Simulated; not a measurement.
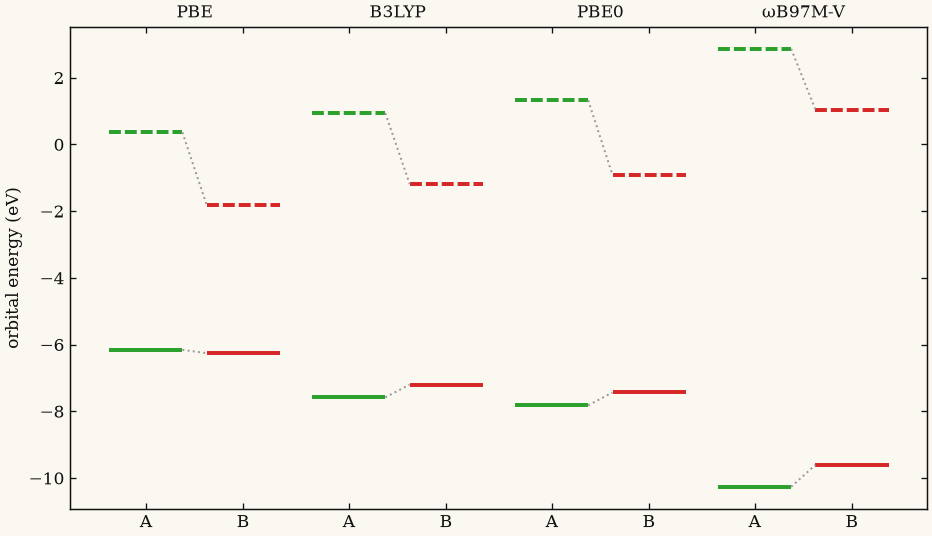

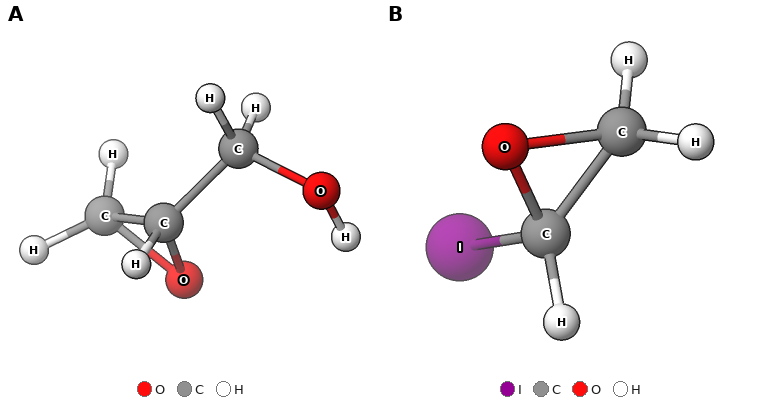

One change: A, C₃H₆O₂ (SMILES OC[C@H]1CO1), becomes B, C₂H₃IO (SMILES I[C@H]1CO1). CH₃O (bound through C) on C is replaced by I. HOMO (solid) and LUMO (dashed) computed in def2-TZVPP at PBE0-D4/def2-TZVP geometries, both minima by their frequencies, gas phase. Empty levels above zero depend strongly on the basis.

### What does the change do to HOMO and LUMO?

PBE: the HOMO falls by 0.10 eV, the LUMO falls by 2.18 eV, and the separation goes from 6.52 to 4.44 eV. B3LYP: the HOMO rises by 0.38 eV, the LUMO falls by 2.12 eV, and the separation goes from 8.52 to 6.02 eV. PBE0: the HOMO rises by 0.39 eV, the LUMO falls by 2.25 eV, and the separation goes from 9.15 to 6.51 eV. ωB97M-V: the HOMO rises by 0.66 eV, the LUMO falls by 1.82 eV, and the separation goes from 13.13 to 10.65 eV.

### Do the functionals agree on the effect?

Not on every direction; the HOMO shift lies between −0.10 and 0.66 eV and the LUMO shift between −2.25 and −1.82 eV, while the separations themselves differ by up to 6.6 eV between functionals.

Note: core potentials past krypton; spin-orbit coupling is left out, and with I it can shift these values; one conformer of each flexible molecule.
